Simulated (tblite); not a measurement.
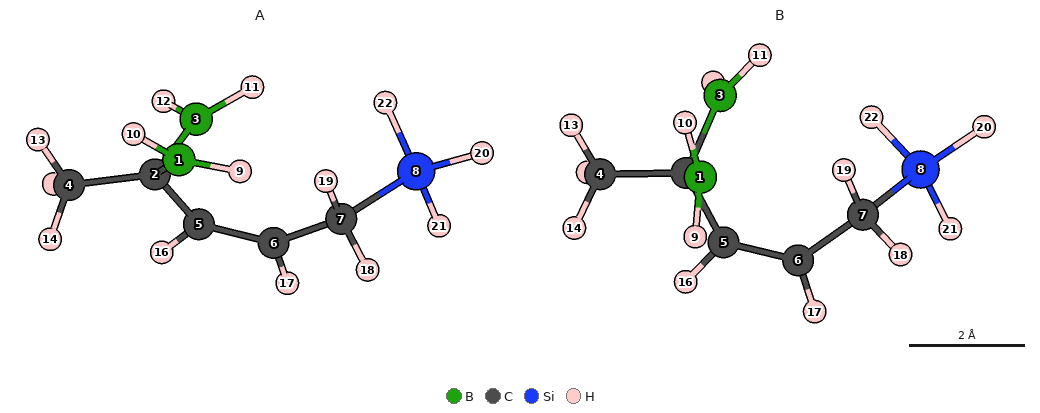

Two geometries of C$_{5}$H$_{14}$B$_{2}$Si, drawn at one scale. One is the start of a relaxation, the other its converged end. Style: ball-and-stick. Shown at a tilt.

Level of theory: GFN2-xTB geometry optimisation, gas phase in tblite. 

Q: Which one is relaxed?

A: Structure A is the relaxed one. The atom that moves furthest after the best rigid fit is an H atom (1.61 Å). By element the largest moves are H 1.61 Å, B 0.51 Å, C 0.37 Å, Si 0.35 Å. Some distances before and after: B–C 2.576 → 1.846 Å, B–C 1.611 → 1.536 Å, C–Si 1.869 → 1.914 Å, C–C 1.511 → 1.477 Å. Bond angles that change, for instance: B–C–C 110.9° → 72.6°, B–C–C 109.3° → 124.0°, B–C–C 108.1° → 114.9°. Among other motions, torsion angles change about C–C by about 20°. The energy falls by 51.0 kJ/mol in 158 geometry steps.

The GFN2-xTB geometry optimisation behind this (22 atoms in its input) took 1.4 s of wall time on one thread of Arm Neoverse V1, with a peak memory of 0.18 GiB. The host was shared with other jobs, which can slow a run.
